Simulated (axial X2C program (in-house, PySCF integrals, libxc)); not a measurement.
# TiC⁺: bond curves with and without spin–orbit coupling

What are the state, bond length, wavenumber and bond energy of TiC⁺, and what does spin–orbit coupling change?

Computed with an in-house X2C program for linear molecules on PySCF integrals. Level: all-electron X2C, Ti dyall-cv3z, C dyall-v3z.

All values are calculated.

## (1) Input

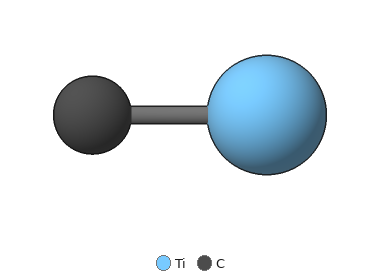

The two atoms at 1.840 Å (titanium blue, carbon dark grey).

File task.json:

```json
{"zs": [22, 6], "q": 1, "bas": ["dyall-cv3z", "dyall-v3z"], "levels": ["PBE0", "HF", "M06"], "cc": true, "r0": 1.84, "thr": -2.0, "nmax": 90, "npts": 10, "nst": 2, "ntry": 6}
```

Keys: zs atomic numbers; q charge; bas basis sets; levels methods (HF also brings MP2); cc coupled cluster on or off; r0 starting distance in Å; thr threshold in hartree for freezing inner shells (an s shell follows its p shell); nmax most natural virtual spinors; npts points asked for on the curve; nst determinants followed; ntry starts of the search.

Run with:

```console
$ python so2c.py task.json out
```

Spin-free means the one-electron spin-free X2C Hamiltonian; two-component (2c) means X2C with spin–orbit coupling and atomic mean-field two-electron Coulomb and Gaunt terms. Basis: Ti dyall-cv3z contracted to [10s10p6d4f2g], C dyall-v3z contracted to [7s6p2d1f]; Gaussian nuclei, density fitting. Masses: Ti 47.948 u, C 12.000 u.

Notation: σ, π±, δ± give the projection m of an orbital's angular momentum (0, ±1, ±2), α and β its spin, Λ and M_S the sums; ω is the projection of a spinor's total angular momentum and Ω the sum. Logs are in hartree.

The results follow Hamiltonian by Hamiltonian and level by level.

## (2) Search for the lowest determinant

PBE0 moves the distance from 1.840 Å to 1.620 Å and compares determinants there.

Spin-free determinants:

| ΔE (eV) | state | open shells |
| --- | --- | --- |
| 0.00 | M_S = 1/2, Λ = 0 | beyond closed shells: σα |
| 0.93 | M_S = 1/2, Λ = 1 | beyond closed shells: π+α, π+β, π-α |
| 1.24 | M_S = 3/2, Λ = 1 | beyond closed shells: σα, π+α, π-α, π-β, δ+α |
| 1.24 | M_S = 3/2, Λ = 3 | beyond closed shells: σα, π+α, π+β, π-α, δ+α |
| 1.53 | M_S = 1/2, Λ = 3 | beyond closed shells: σα, π+α, π+β, π-α, δ+β |
| 1.60 | M_S = 1/2, Λ = 3 | beyond closed shells: σα, π+α, π+β, π-β, δ+α |
| 1.84 | M_S = 3/2, Λ = 2 | beyond closed shells: π+α, π-α, δ+α |

Two-component determinants:

```tsv
ΔE (eV)	state	open shells
0.00	Ω = 1/2	excess of +ω over −ω: ω = 1/2
0.92	Ω = 3/2	excess of +ω over −ω: ω = 3/2
1.23	Ω = 3/2	excess of +ω over −ω: ω = 3/2
1.25	Ω = 9/2	excess of +ω over −ω: ω = 1/2, ω = 3/2, ω = 5/2
1.26	Ω = 5/2	excess of +ω over −ω: ω = 5/2
1.51	Ω = 7/2	excess of +ω over −ω: ω = 1/2, 2 × ω = 3/2
1.58	Ω = 5/2	excess of +ω over −ω: ω = -1/2, 2 × ω = 3/2
```

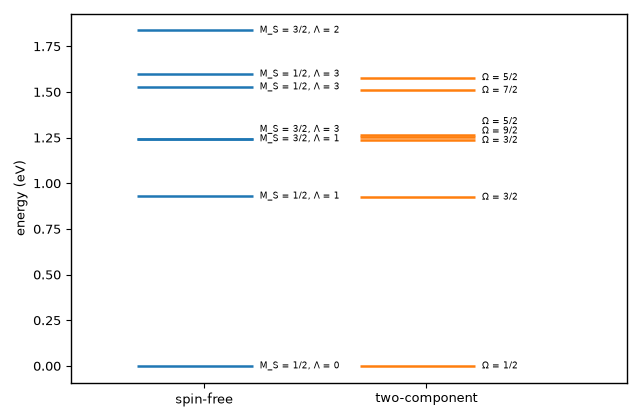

The determinants found, each set from its own lowest.

## (3) PBE0, spin-free

State followed: M_S = 1/2, Λ = 0 (beyond closed shells: σα). The scan is laid around 1.620 Å, a first estimate of the minimum, and this SCF restarts from the orbitals of the search.

Output at 1.620 Å:

```text
spin-free X2C-1e  PBE0
basis functions 158  fitting functions 909  grid points 5073
iter        total energy     max residual
   1       -891.251620873     9.44e-06
   2       -891.251620872     2.17e-05
   3       -891.251620875     6.68e-06
   4       -891.251620876     2.89e-06
converged
one-electron -1299.76717174  Coulomb 412.74921760  exact exchange -11.57055569  xc functional -35.78125417  nuclear repulsion 43.11814311
```

Along the bond, energies from the lowest point:

```
R (Å)  E (eV)  μ (D)  HOMO (eV)  LUMO (eV)  iterations
1.409  1.0821  -4.25     -13.86      -9.29          14
1.474  0.4640  -4.41     -13.63      -9.11          14
1.523  0.1870  -4.53     -13.35      -8.99          14
1.571  0.0402  -4.64     -13.09      -8.87          14
1.620  0.0000  -4.73     -12.86      -8.76           4
1.677  0.0577  -4.82     -12.62      -8.63          15
1.733  0.1861  -4.86     -12.48      -8.49          17
1.806  0.3771  -4.89     -12.44      -8.40          17
1.895  0.6158  -4.96     -12.32      -8.50          15
2.025  0.9864  -5.16     -12.05      -8.66          14
```

Dipoles are positive if C is the positive end and refer to the centre of mass.

Outer orbitals at the reference distance:

```csv
symmetry,occupied,ε (eV),atomic character
σα,yes,-20.58,"56% C s, 20% Ti d, 11% Ti p"
σβ,yes,-19.14,"55% C s, 18% Ti d, 12% Ti p"
σα,yes,-13.36,"47% C p, 40% Ti d, 5% C s"
π-α,yes,-13.06,"51% Ti d, 43% C p, 2% Ti p"
π+α,yes,-13.06,"51% Ti d, 43% C p, 2% Ti p"
π-β,yes,-12.86,"57% Ti d, 37% C p, 2% Ti p"
π+β,yes,-12.86,"57% Ti d, 37% C p, 2% Ti p"
σβ,no,-8.76,"50% Ti d, 31% C p, 8% Ti p"
σα,no,-8.33,"62% Ti s, 14% Ti d, 13% C p"
δ+α,no,-8.27,99% Ti d
δ-α,no,-8.27,99% Ti d
```

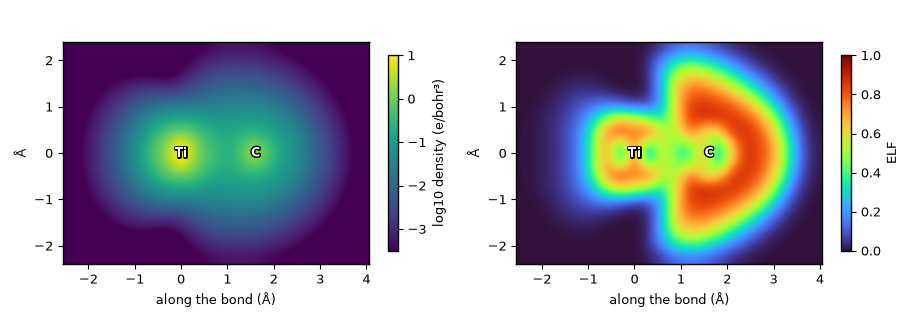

PBE0 fields in a plane through the axis, from a grid of 0.3 Å; Ti lies at z = 0 and C at z = 1.620 Å; the ELF is damped to zero where the density is low.

No constants are quoted: the points don't follow one smooth fit.

## (4) HF, spin-free

Output at 1.620 Å:

```text
spin-free X2C-1e  HF
basis functions 158  fitting functions 909  grid points 5073
iter        total energy     max residual
   1       -890.182033771     1.38e-01
   2       -890.198253430     2.32e-02
   3       -890.195354798     2.97e-02
   4       -890.203513414     7.83e-03
   5       -890.204616184     4.37e-03
   6       -890.205270973     4.80e-03
   7       -890.202120317     2.53e-03
   8       -890.201248596     1.50e-03
   9       -890.201280778     1.15e-03
  10       -890.201312853     9.77e-04
  11       -890.201366033     7.68e-04
  12       -890.201402311     4.74e-04
  13       -890.201433237     2.37e-04
  14       -890.201437351     4.20e-05
  15       -890.201437443     1.15e-05
  16       -890.201437449     8.50e-06
  17       -890.201437451     2.17e-06
converged
one-electron -1298.51024369  Coulomb 411.47799598  exact exchange -46.28733286  xc functional 0.00000000  nuclear repulsion 43.11814311
```

On the way the iterations pass 0.104 eV below the final energy, so this may not be the lowest solution of its occupation.

No constants are quoted: the points don't follow one smooth fit.

## (5) M06, spin-free

Output at 1.620 Å:

```text
spin-free X2C-1e  M06
basis functions 158  fitting functions 909  grid points 5073
iter        total energy     max residual
   1       -891.445136463     5.07e-02
   2       -891.447833215     6.06e-03
   3       -891.442343130     2.51e-02
   4       -891.448248789     1.41e-03
   5       -891.448277051     1.01e-03
   6       -891.448293545     2.23e-04
   7       -891.448300673     2.30e-04
   8       -891.448303851     1.03e-04
   9       -891.448305358     7.31e-05
  10       -891.448305820     1.64e-05
  11       -891.448305836     2.88e-06
  12       -891.448305836     1.22e-06
converged
one-electron -1299.83109083  Coulomb 412.81786452  exact exchange -12.49522593  xc functional -35.05799671  nuclear repulsion 43.11814311
```

Re = 1.617 Å, ωe = 1033 cm⁻¹, ωexe = 9.68 cm⁻¹, Be = 0.6721 cm⁻¹, De = 4.17 eV, μ = -4.71 D.

## (6) MP2 and beyond, spin-free

Correlated methods: 15 electrons correlated (frozen shells, counted by type: Ti 2 s, 1 p; C 1 s), 257 virtual spinors in MP2, 90 natural virtuals in coupled cluster.

Output of the correlated part at 1.620 Å:

```text
correlated 15  virtual 257  natural virtual 90  E(MP2) -0.630088638  MP2 remainder -0.038714700
iter   CCSD correlation   residual
   1     -0.513448695   3.47e-01
   2     -0.553532508   1.98e-01
   3     -0.557491278   3.81e-02
   4     -0.559396331   2.04e-02
   5     -0.559774538   8.05e-03
   6     -0.559756380   3.10e-03
   7     -0.559760935   1.69e-03
   8     -0.559802547   8.38e-04
   9     -0.559810239   3.84e-04
  10     -0.559809794   1.88e-04
  11     -0.559809420   9.25e-05
  12     -0.559808347   4.02e-05
  13     -0.559810010   1.74e-05
  14     -0.559809249   1.02e-05
  15     -0.559809575   5.69e-06
  16     -0.559809529   2.42e-06
  17     -0.559809518   9.94e-07
(T) -0.034508894  T1 0.0382  D1 0.0864  max T2 0.106
```

T1 in the output is the amplitude norm over the root of the electron number; divide by √2 for the Lee–Taylor value.

MP2: No constants are quoted: the points don't follow one smooth fit.

CCSD: Re = 1.634 Å, ωe = 984 cm⁻¹, Be = 0.6576 cm⁻¹, De = 3.03 eV. T1 at Re = 0.029 (Lee–Taylor, the printed value over √2).

CCSD(T): Re = 1.657 Å, ωe = 968 cm⁻¹, ωexe = 12.8 cm⁻¹, Be = 0.64 cm⁻¹, De = 3.73 eV. T1 at Re = 0.032 (Lee–Taylor, the printed value over √2).

## (7) A higher determinant, spin-free

State: M_S = 1/2, Λ = 1 (beyond closed shells: π+α, π+β, π-α).

Output at the reference distance:

```text
spin-free X2C-1e  PBE0
basis functions 158  fitting functions 909  grid points 5073
iter        total energy     max residual
   1       -891.217457352     2.87e-06
   2       -891.217457352     6.72e-06
converged
one-electron -1299.67287325  Coulomb 412.68551271  exact exchange -11.57167570  xc functional -35.77656422  nuclear repulsion 43.11814311
```

```
R (Å)  E above the lowest PBE0 point (eV)
1.409                               2.514
1.474                               1.707
1.523                               1.312
1.571                               1.061
1.620                               0.930
1.677                               0.895
1.733                               0.954
1.806                               1.107
1.895                               1.333
```

Re = 1.666 Å, ωe = 941 cm⁻¹, Be = 0.633 cm⁻¹, μ = -5.21 D.

## (8) The spin-free curves together

Energy (eV) of the followed determinant, spin-free, from each level's lowest point:

```
R (Å)   PBE0     HF    MP2   CCSD  CCSD(T)    M06
1.409  1.082  0.788  1.751    n/a      n/a  1.095
1.474  0.464  0.269  0.965  0.568    0.716  0.470
1.523  0.187  0.070  0.530  0.255    0.359  0.190
1.571  0.040  0.000  0.190  0.073    0.132  0.041
1.620  0.000  0.020  0.000  0.000    0.016  0.000
1.677  0.058  0.104  0.068  0.026    0.000  0.060
1.733  0.186  0.247  0.234  0.136    0.076  0.207
1.806  0.377  0.517  0.485  0.363    0.258  0.459
1.895  0.616  0.957  0.834    n/a      n/a  0.767
2.025  0.986  1.735  1.397    n/a      n/a  1.202
```

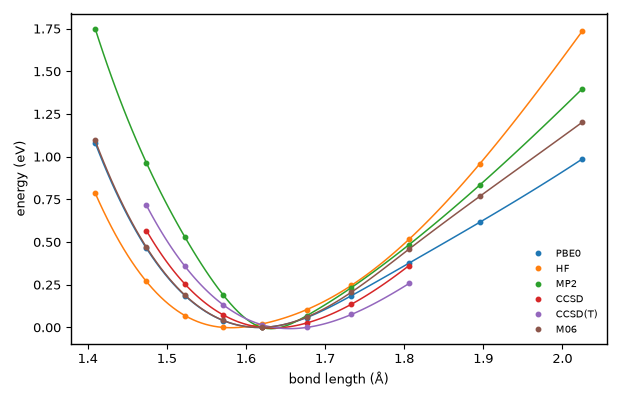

Curves of the followed state, spin-free, each from its own lowest point.

## (9) PBE0, 2c

State followed: Ω = 1/2 (excess of +ω over −ω: ω = 1/2). The scan is laid around 1.620 Å, a first estimate of the minimum, and this SCF restarts from the orbitals of the search.

The SCF at the reference distance of 1.620 Å:

```text
two-component X2C + atomic mean field  PBE0
basis functions 158  fitting functions 909  grid points 5073
iter        total energy     max residual
   1       -891.062471095     2.88e-05
   2       -891.062471135     4.82e-05
   3       -891.062471164     1.77e-05
   4       -891.062471193     9.65e-06
   5       -891.062471206     2.61e-06
   6       -891.062471206     1.04e-06
converged
one-electron -1299.29266001  Coulomb 412.64546378  exact exchange -11.56758140  xc functional -35.77214857  nuclear repulsion 43.11814311  atomic mean-field constant -0.19368812
```

Along the bond, energies from the lowest point:

```
R (Å)  E (eV)  μ (D)  HOMO (eV)  LUMO (eV)  iterations
1.409  1.0805  -4.24     -13.86      -9.29          14
1.474  0.4630  -4.41     -13.63      -9.12          14
1.523  0.1865  -4.52     -13.34      -8.99          14
1.571  0.0400  -4.63     -13.08      -8.87          14
1.620  0.0000  -4.73     -12.85      -8.76           6
1.677  0.0579  -4.81     -12.62      -8.64          15
1.733  0.1865  -4.85     -12.48      -8.49          17
1.806  0.3777  -4.88     -12.43      -8.41          15
1.895  0.6165  -4.96     -12.32      -8.51          18
2.025  0.9870  -5.15     -12.05      -8.67          17
```

Dipoles are positive if C is the positive end and refer to the centre of mass.

Outer spinors at the reference distance:

```
   ω  occupied  ε (eV)             atomic character  λ mixture
 1/2       yes  -20.58  56% C s, 20% Ti d, 11% Ti p     100% σ
-1/2       yes  -19.14  55% C s, 18% Ti d, 12% Ti p     100% σ
 1/2       yes  -13.36    47% C p, 40% Ti d, 5% C s     100% σ
-1/2       yes  -13.07   51% Ti d, 43% C p, 2% Ti p     100% π
 3/2       yes  -13.05   51% Ti d, 43% C p, 2% Ti p     100% π
 1/2       yes  -12.86   57% Ti d, 37% C p, 2% Ti p     100% π
-3/2       yes  -12.85   57% Ti d, 37% C p, 2% Ti p     100% π
-1/2        no   -8.76   50% Ti d, 31% C p, 8% Ti p     100% σ
 1/2        no   -8.33  62% Ti s, 14% Ti d, 13% C p     100% σ
-3/2        no   -8.29                     99% Ti d     100% δ
 5/2        no   -8.26                     99% Ti d     100% δ
```

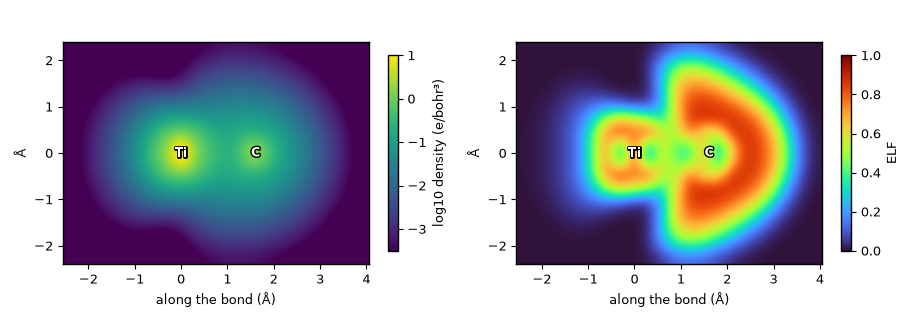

PBE0 fields in a plane through the axis, from a grid of 0.3 Å; Ti lies at z = 0 and C at z = 1.620 Å; the ELF is damped to zero where the density is low.

No constants are quoted: the points don't follow one smooth fit.

## (10) HF, 2c

Output at 1.620 Å:

```text
two-component X2C + atomic mean field  HF
basis functions 158  fitting functions 909  grid points 5073
iter        total energy     max residual
   1       -889.993066839     1.38e-01
   2       -890.010573229     1.79e-02
   3       -890.012427065     1.15e-02
   4       -890.014104763     4.62e-03
   5       -890.014977002     4.39e-03
   6       -890.015520994     4.62e-03
   7       -890.014349151     4.02e-03
   8       -890.012755601     2.31e-03
   9       -890.012363504     1.59e-03
  10       -890.012297606     1.22e-03
  11       -890.012327185     1.15e-03
  12       -890.012360391     1.01e-03
  13       -890.012387659     8.91e-04
  14       -890.012416028     7.85e-04
  15       -890.012438629     6.19e-04
  16       -890.012451429     5.01e-04
  17       -890.012463481     3.08e-04
  18       -890.012466240     2.08e-04
  19       -890.012467924     1.03e-04
  20       -890.012468650     7.57e-05
  21       -890.012469092     7.67e-05
  22       -890.012469342     7.66e-05
  23       -890.012469405     7.53e-05
  24       -890.012469468     7.54e-05
  25       -890.012469455     7.48e-05
  26       -890.012469444     7.48e-05
  27       -890.012469358     7.41e-05
  28       -890.012469329     7.43e-05
  29       -890.012469421     7.57e-05
  30       -890.012469484     7.61e-05
  31       -890.012469475     7.54e-05
  32       -890.012469504     7.57e-05
  33       -890.012469505     7.55e-05
  34       -890.012469591     7.66e-05
  35       -890.012469528     7.51e-05
  36       -890.012469512     7.52e-05
  37       -890.012469215     7.02e-05
  38       -890.012469044     6.94e-05
  39       -890.012468203     7.15e-05
  40       -890.012468013     6.76e-05
  41       -890.012467514     6.94e-05
  42       -890.012466795     7.21e-05
  43       -890.012465975     7.29e-05
  44       -890.012465811     6.65e-05
  45       -890.012464683     7.15e-05
  46       -890.012463141     9.29e-05
  47       -890.012463160     5.23e-05
  48       -890.012462990     4.42e-05
  49       -890.012462733     3.79e-05
  50       -890.012462628     2.98e-05
  51       -890.012462487     3.38e-05
  52       -890.012462465     1.79e-05
  53       -890.012462432     1.53e-05
  54       -890.012462415     1.22e-05
  55       -890.012462418     1.10e-05
  56       -890.012462425     1.06e-05
  57       -890.012462438     1.10e-05
  58       -890.012462444     1.09e-05
  59       -890.012462455     1.11e-05
  60       -890.012462458     1.11e-05
  61       -890.012462462     1.13e-05
  62       -890.012462463     1.12e-05
  63       -890.012462463     1.11e-05
  64       -890.012462465     1.09e-05
  65       -890.012462467     1.06e-05
  66       -890.012462466     1.07e-05
  67       -890.012462473     9.76e-06
  68       -890.012462475     1.00e-05
  69       -890.012462480     9.78e-06
  70       -890.012462488     1.04e-05
  71       -890.012462492     1.06e-05
  72       -890.012462503     1.13e-05
  73       -890.012462510     1.09e-05
  74       -890.012462513     1.03e-05
  75       -890.012462517     1.03e-05
  76       -890.012462526     1.05e-05
  77       -890.012462533     1.03e-05
  78       -890.012462544     1.06e-05
  79       -890.012462548     1.01e-05
  80       -890.012462542     8.72e-06
NOT converged
one-electron -1298.03634507  Coulomb 411.37487898  exact exchange -46.27545144  xc functional 0.00000000  nuclear repulsion 43.11814311  atomic mean-field constant -0.19368812
```

No constants are quoted: only 5 points converged.

## (11) M06, 2c

Output at 1.620 Å:

```text
two-component X2C + atomic mean field  M06
basis functions 158  fitting functions 909  grid points 5073
iter        total energy     max residual
   1       -891.256064989     5.08e-02
   2       -891.258758367     6.05e-03
   3       -891.253285363     2.51e-02
   4       -891.259172640     1.41e-03
   5       -891.259200884     1.01e-03
   6       -891.259217361     2.23e-04
   7       -891.259224496     2.30e-04
   8       -891.259227685     1.03e-04
   9       -891.259229192     7.32e-05
  10       -891.259229653     1.63e-05
  11       -891.259229669     2.86e-06
  12       -891.259229670     1.21e-06
converged
one-electron -1299.35647773  Coulomb 412.71400541  exact exchange -12.49201394  xc functional -35.04919839  nuclear repulsion 43.11814311  atomic mean-field constant -0.19368812
```

Re = 1.616 Å, ωe = 1033 cm⁻¹, ωexe = 9.66 cm⁻¹, Be = 0.6722 cm⁻¹, De = 4.16 eV, μ = -4.70 D.

## (12) MP2, 2c

Correlated methods: 15 electrons correlated (frozen shells, counted by type: Ti 2 s, 1 p; C 1 s), 257 virtual spinors in MP2.

MP2: No constants are quoted: the scan has only 5 points.

## (13) A higher determinant, 2c

State: Ω = 3/2 (excess of +ω over −ω: ω = 3/2).

Output at the reference distance:

```text
two-component X2C + atomic mean field  PBE0
basis functions 158  fitting functions 909  grid points 5073
iter        total energy     max residual
   1       -891.028519381     1.26e-05
   2       -891.028519381     3.13e-05
   3       -891.028519391     6.32e-06
   4       -891.028519393     3.67e-06
   5       -891.028519394     8.70e-07
converged
one-electron -1299.19995606  Coulomb 412.58320537  exact exchange -11.56871433  xc functional -35.76750937  nuclear repulsion 43.11814311  atomic mean-field constant -0.19368812
```

```
R (Å)  E above the lowest PBE0 point (eV)
1.409                               2.504
1.474                               1.699
1.523                               1.305
1.571                               1.055
1.620                               0.924
1.677                               0.890
1.733                               0.949
1.806                               1.102
1.895                               1.329
```

Re = 1.666 Å, ωe = 941 cm⁻¹, Be = 0.6332 cm⁻¹, μ = -5.20 D.

## (14) The 2c curves together

Energy (eV) of the followed determinant, 2c, from each level's lowest point:

```
R (Å)   PBE0     HF    MP2    M06
1.409  1.080  0.786  1.682  1.094
1.474  0.463  0.269  0.896  0.469
1.523  0.186  0.070  0.462  0.189
1.571  0.040  0.000  0.138  0.041
1.620  0.000    n/a    n/a  0.000
1.677  0.058  0.105  0.000  0.061
1.733  0.187    n/a    n/a  0.207
1.806  0.378    n/a    n/a  0.460
1.895  0.617    n/a    n/a  0.767
2.025  0.987    n/a    n/a  1.200
```

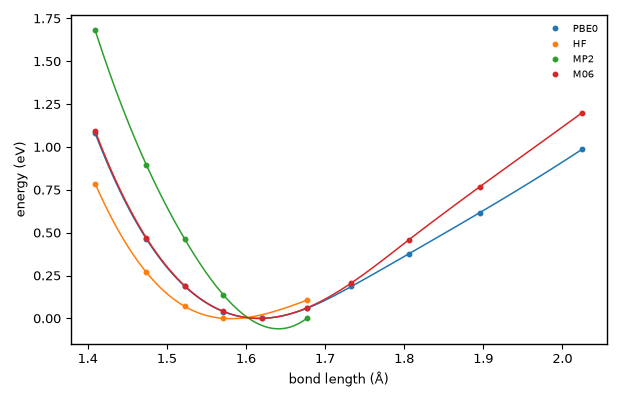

Curves of the followed state, 2c, each from its own lowest point.

The whole job took 4 min on 1 thread of Arm Neoverse V1, shared host.

## (15) Constants

Lowest determinant that the search found at its distance, spin-free: M_S = 1/2, Λ = 0 (beyond closed shells: σα).

Lowest determinant that the search found at its distance, 2c: Ω = 1/2 (excess of +ω over −ω: ω = 1/2).

```json
{"Hamiltonian": "spin-free", "level": "CCSD", "Re (Å)": "1.634", "ωe (cm⁻¹)": "984", "De (eV)": "3.03", "μ (D)": "n/a"}
{"Hamiltonian": "spin-free", "level": "CCSD(T)", "Re (Å)": "1.657", "ωe (cm⁻¹)": "968", "De (eV)": "3.73", "μ (D)": "n/a"}
{"Hamiltonian": "spin-free", "level": "M06", "Re (Å)": "1.617", "ωe (cm⁻¹)": "1033", "De (eV)": "4.17", "μ (D)": "-4.71"}
{"Hamiltonian": "2c", "level": "M06", "Re (Å)": "1.616", "ωe (cm⁻¹)": "1033", "De (eV)": "4.16", "μ (D)": "-4.70"}
```

Dipoles are positive if C is the positive end and refer to the centre of mass. No constants: spin-free PBE0 (the points don't follow one smooth fit); spin-free HF (the points don't follow one smooth fit); spin-free MP2 (the points don't follow one smooth fit); 2c PBE0 (the points don't follow one smooth fit); 2c HF (only 5 points converged); 2c MP2 (the scan has only 5 points).

Time per point (s) on 1 thread of Arm Neoverse V1, shared host (2c runs); the times are rough: M06 1.1.

In words: At M06, going from spin-free to two-component changes Re by 0 mÅ, ωe by 0.0 %, which is small (part of it comes from the scalar share of the two-electron terms). De moves by -0.02 eV; both De rest on single-determinant atoms, which can miss part of an open shell's spin–orbit lowering.

De refers to Ti+ + C, each in the lowest determinant found, which need not be this curve's own limit. Each curve is one determinant whose occupation by symmetry is held fixed; it was picked as the lowest of a PBE0 search that is not exhaustive. Dissociation energies refer to the lowest single-determinant-based atoms at the same level and basis. Density functionals use the spin component along the axis (collinear). CCSD and (T) use frozen natural virtuals with an MP2 correction for the truncation. The meta-GGAs lack a current-density term, which matters for open shells with orbital currents, atoms included. The spin-free determinant is spin-contaminated at some levels. T1 at Re is 0.032 (Lee–Taylor), above the customary mark of 0.02.
